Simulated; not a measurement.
BH3O2···SiH4

```xyz
11

B    -0.4795   -0.6949    0.0238
O    -0.1168   -1.6278    0.9554
H    -0.8747   -2.1310    1.2819
O     0.4806    0.1002   -0.5274
H     1.3567   -0.1138   -0.1661
H    -1.6099   -0.5424   -0.3370
Si    0.5104    2.9544    1.0850
H     0.5902    4.2189    1.8672
H     1.6180    2.9343    0.0968
H    -0.8028    2.8929    0.3983
H     0.6518    1.8120    2.0250
```

Theory: RKS B3LYP-D4/6-31G* in the program.

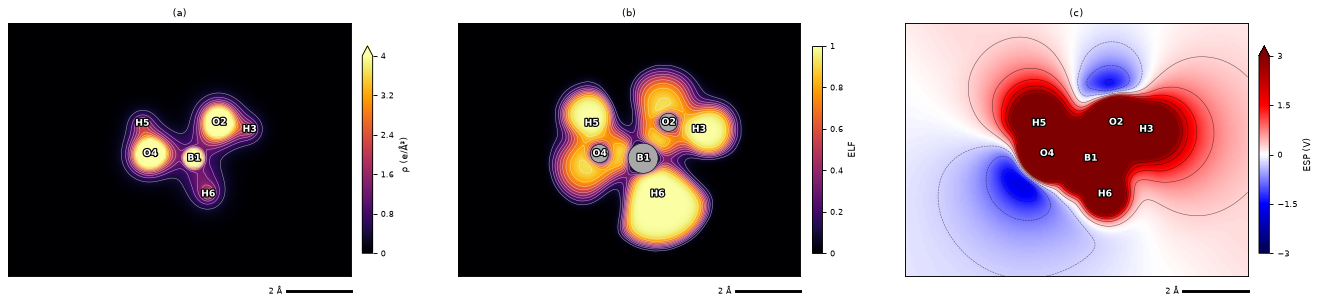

Figure 1. (a) electron density; (b) electron localisation function; (c) electrostatic potential on the plane of atoms O2, B1 and O4. Grey discs cover the atomic cores in the ELF map.

### Read the bonding off the picture.

The section cuts through B, O and H sites. B–O (1.36 Å): ρ at the midpoint is about 2.1 e/Å³; the ELF peaks at about 0.90 between the atoms: a polar covalent bond. O–H (0.97 Å): the density is about 3.6 e/Å³ at the midpoint; the ELF climbs to about 1 towards the hydrogen, as it does in any bond to H: a covalent bond by its length. B–H (1.20 Å): the density is about 1.3 e/Å³ at the midpoint; the ELF climbs to about 1 towards the hydrogen; an ordinary covalent bond to hydrogen. The ELF also peaks beside O4 and O2, away from the bonds: lone-pair regions. Outside the dense part of the complex the potential is most negative (−1.7 V) near O4.

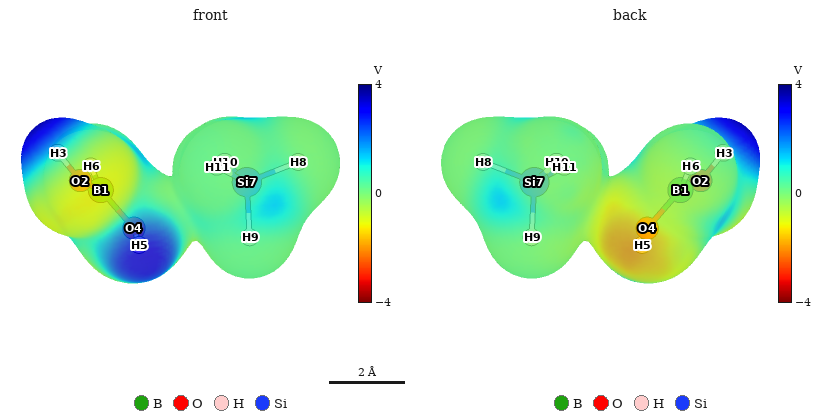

Figure 2. The molecular electrostatic potential painted on the density surface at 0.004 e/bohr³, seen from the front and from behind; the colour scale runs from red (negative) to blue (positive).

### Where is the surface potential most negative and most positive?

The most negative region (about −1.6 V) lies over O4, the most positive (about +3.5 V) over H3. O4 is a likely acceptor of a hydrogen bond.

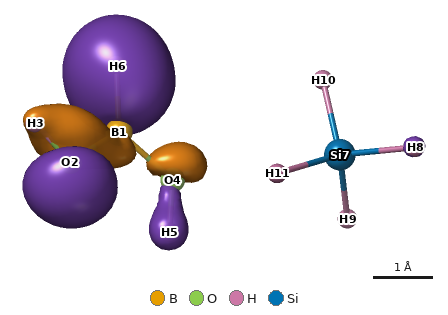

Figure 3. The HOMO−1 at ±0.15 Å⁻³ᐟ² (orange and purple are the two phases), seen at an oblique angle.

### Where does this orbital lie, and at what energy?

It lies mainly on O2 (about 35 %), H6 (about 25 %) and B1 (about 20 %). Its energy is −9.20 eV.

The B3LYP-D4/6-31G* relaxation behind this (11 atoms in its input) took 44 s on 2 threads of Arm Neoverse V2, with a peak memory of 0.15 GiB. Launch command: `dft run input.yaml --threads 2 --pin off --max-ram 3072MiB --backend cpu --events-out ev --progress --plain --runs-dir out`. The host was shared, and the program was a development build.
